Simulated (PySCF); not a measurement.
# CH3I3Sn (SnMeI3): what the fields show

```yaml
atoms:
  - { symbol: Sn, position_ang: [0.0328, -0.0080, -0.8554] }
  - { symbol: C, position_ang: [-0.0086, -0.0172, 1.2832] }
  - { symbol: H, position_ang: [-1.0540, 0.0663, 1.6091] }
  - { symbol: H, position_ang: [0.5744, 0.8404, 1.6441] }
  - { symbol: H, position_ang: [0.4305, -0.9596, 1.6363] }
  - { symbol: I, position_ang: [2.5684, -0.0232, -1.7542] }
  - { symbol: I, position_ang: [-1.1842, 2.1903, -1.8107] }
  - { symbol: I, position_ang: [-1.2211, -2.1746, -1.8361] }
```

Geometry: PBE0-D3(BJ)/def2-SVP; core potentials replace the inner electrons of Sn and I.

Theory: CAM-B3LYP/def2-SVPD, SCF density, gas phase, scalar-relativistic core potentials on the heavy atoms (PySCF).

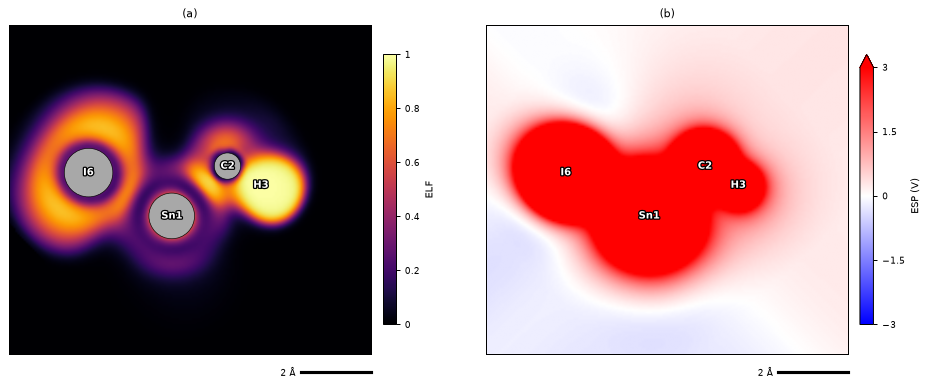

Figure 1. (a) ELF; (b) molecular electrostatic potential on the plane of atoms Sn1, C2 and H3. Grey discs cover the atomic cores in the ELF map.

### Read the bonding off the picture.

- The plane passes through Sn, C, H and I nuclei.
- C–Sn (2.14 Å): the ELF peaks at about 0.90 in the valence shell of C, 0.7 Å from its nucleus, and drops to about 0.20 between the two atoms.
- Sn–I (2.69 Å): the ELF peaks at about 0.70 in the valence shell of I, 1.2 Å from its nucleus, and drops to about 0.20 between the two atoms.
- C–H (1.10 Å): the ELF climbs to about 1 towards the hydrogen, as it does in any bond to H; an ordinary covalent bond to hydrogen.
- The ELF also peaks beside I6, away from the bonds: lone-pair regions.
- In this plane, outside the dense part of the molecule, the potential is most negative (−0.4 V) near I6.

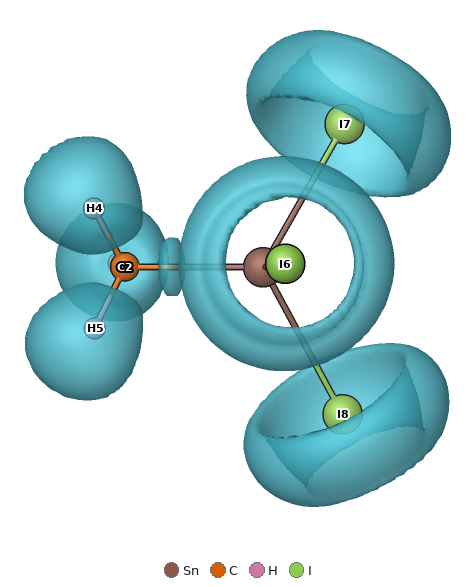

Figure 2. Isosurface of the ELF at 0.8 (cyan), seen at a tilt. Core shells and regions of very low density are left out.

### Identify the bonds, lone pairs and shells in this picture.

The surface consists of three regions around hydrogen nuclei, one lobe of the valence shell of C pointing towards Sn (polar bonds) and three rings or bowls of non-bonding electrons around I.

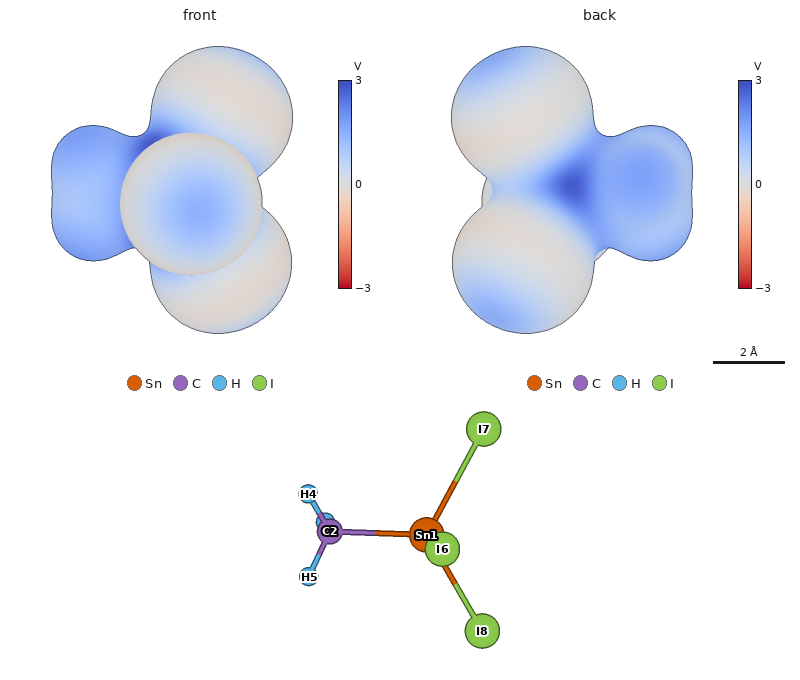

Figure 3. The molecular electrostatic potential painted on the density surface at 0.004 e/bohr³, seen from the front and from behind; the colour scale runs from red (negative) to blue (positive). The bare structure is drawn below in the same view.

### Where is the surface potential most negative and most positive?

The most negative region (about −0.2 V) lies over I6, I7 and I8, the most positive (about +2.7 V) over Sn1. I6 shows a σ-hole: about +1.4 V at the tip opposite its bond, against about −0.1 V on its flanks. I7 shows a σ-hole: about +1.4 V at the tip opposite its bond, against about −0.1 V on its flanks. I8 shows a σ-hole: about +1.4 V at the tip opposite its bond, against about −0.1 V on its flanks.

### What dipole moment does the calculation give?

Its dipole moment is 2.30 D.

Cost: the TDDFT CAM-B3LYP/def2-SVPD run behind this (8 atoms in its input) took 8 min of wall time on one thread of AMD EPYC, with a peak memory of 1.1 GiB. The host was shared, so the time is rough.
